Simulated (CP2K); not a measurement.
# Chloroacetaldehyde: C 1s absorption

The C K edge of one free molecule of chloroacetaldehyde (C₂H₃ClO), computed by linear-response time-dependent DFT in CP2K (PBE with 45 % exact exchange, aug-pc-1 basis) at a relaxed geometry; the core level is corrected by the GW2X method. Each line is drawn as a Gaussian of 0.4 eV full width. Dashed lines mark the ionisation thresholds.

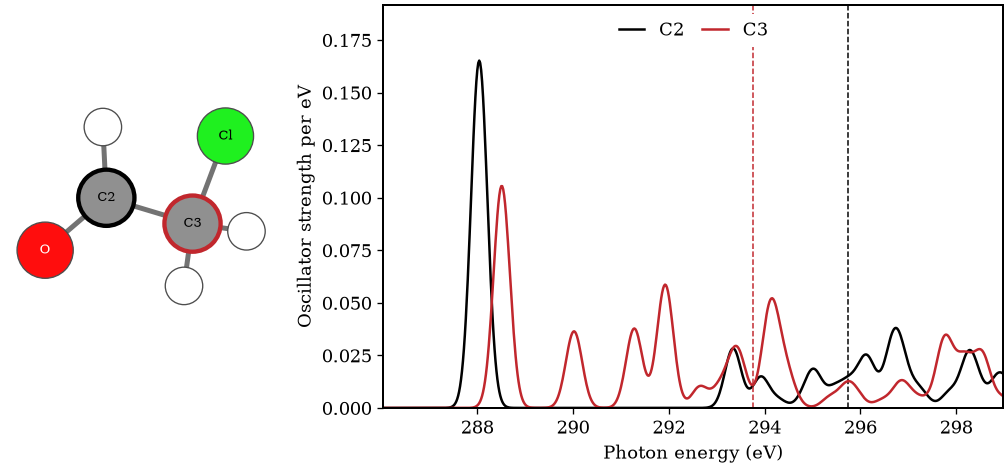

## Questions

1. Which C atom has its first maximum at the lowest photon energy?
2. How far apart are the first maxima of C2 and C3?

## Answers

1. C2 (bonded to C, O and H), at 288.0 eV.
2. 0.5 eV.

The level of C2 is the deepest: its ionisation energy, 295.7 eV, exceeds that of C3 by 2.0 eV. Against measured spectra such C 1s lines come out up to 2.5 eV too high, by how much varies from molecule to molecule. Vibrations aren't included. Lines above the threshold stand for a continuum and depend on the basis set.

Measured cost: 18 s on 2 threads of Arm Neoverse V1, shared host (CP2K, core-level spectrum, PBEh(45%), all-electron, C2H3ClO, 7 atoms, basis aug-pc-1).
